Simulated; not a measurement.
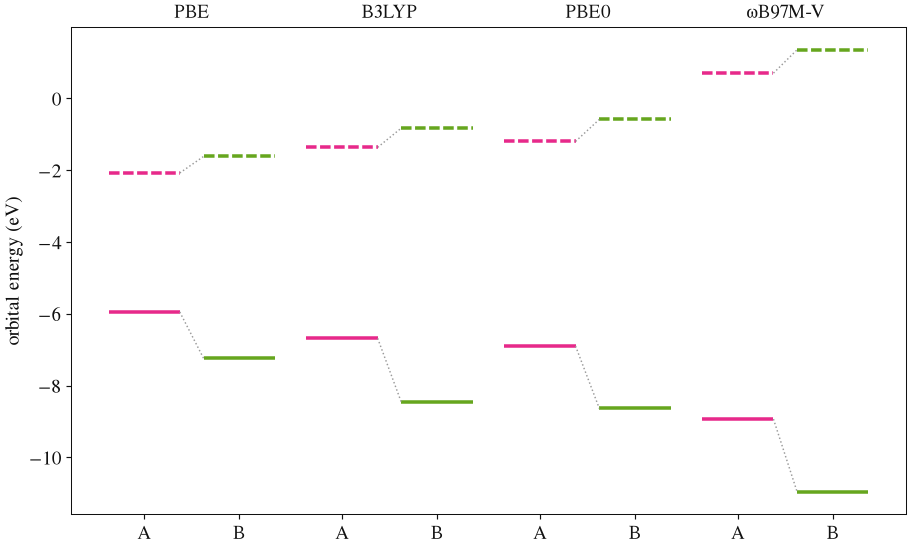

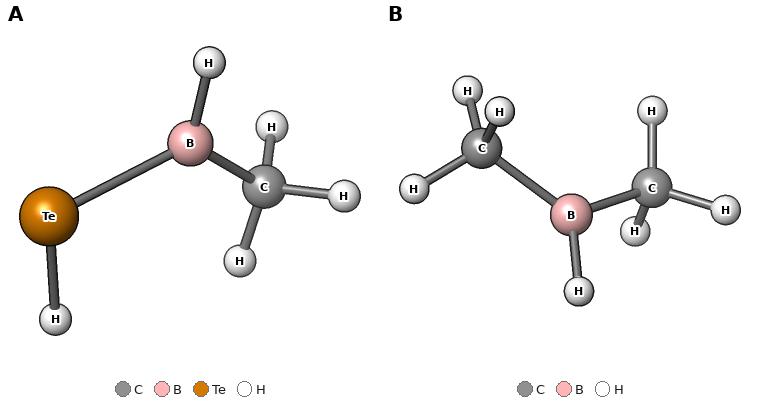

One change: A, CH₅BTe (SMILES CB[TeH]), becomes B, C₂H₇B (SMILES CBC). TeH on B is replaced by CH₃. HOMO (solid) and LUMO (dashed) computed in def2-TZVPP at PBE0-D4/def2-TZVP geometries, both minima by their frequencies, gas phase. Empty levels above zero depend strongly on the basis.

### What does the change do to HOMO and LUMO?

PBE: the HOMO falls by 1.29 eV, the LUMO rises by 0.46 eV, and the separation goes from 3.87 to 5.62 eV. B3LYP: the HOMO falls by 1.79 eV, the LUMO rises by 0.54 eV, and the separation goes from 5.32 to 7.65 eV. PBE0: the HOMO falls by 1.74 eV, the LUMO rises by 0.61 eV, and the separation goes from 5.70 to 8.05 eV. ωB97M-V: the HOMO falls by 2.04 eV, the LUMO rises by 0.65 eV, and the separation goes from 9.64 to 12.33 eV.

### Do the functionals agree on the effect?

They agree on the direction for both levels; the HOMO shift lies between −2.04 and −1.29 eV and the LUMO shift between 0.46 and 0.65 eV, while the separations themselves differ by up to 6.7 eV between functionals.

Known limits of this run: core potentials past krypton; spin-orbit coupling is left out, and with Te it can shift these values.
